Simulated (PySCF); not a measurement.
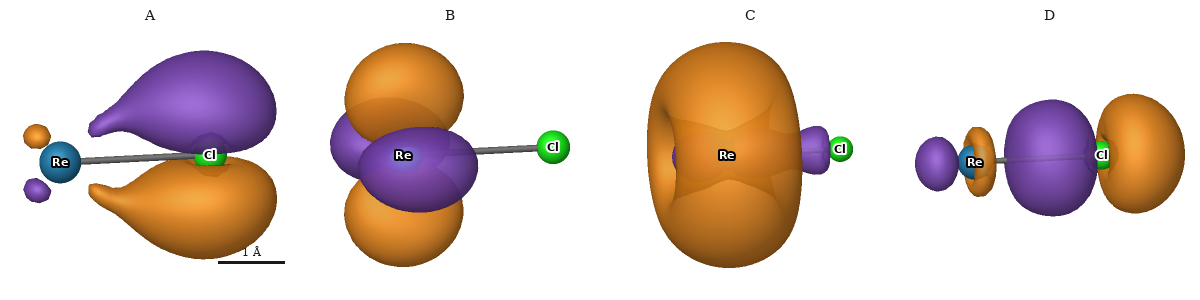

Figure. ReCl (septet). Four frontier β-spin orbitals, each drawn at the value that holds 80 % of its norm (orange and purple are the two phases), in no order; of a degenerate pair one member is drawn.

Core potentials replace the inner electrons of Re.

Method: PySCF, PBE0/def2-TZVPP, non-relativistic Hamiltonian with scalar-relativistic core potentials where named, at a bond length of 2.368 Å.

Question: Label each orbital by symmetry, say whether it is occupied, and order them by energy.

Answer: Orbital D: σ, occupied in this spin, −9.96 eV; mainly on Cl (85 %).
Orbital A: π, occupied in this spin, −8.73 eV; mainly on Cl (90 %).
Orbital C: σ, empty in this spin, −3.09 eV; almost wholly on Re.
Orbital B: δ, empty in this spin, −2.28 eV; almost wholly on Re.
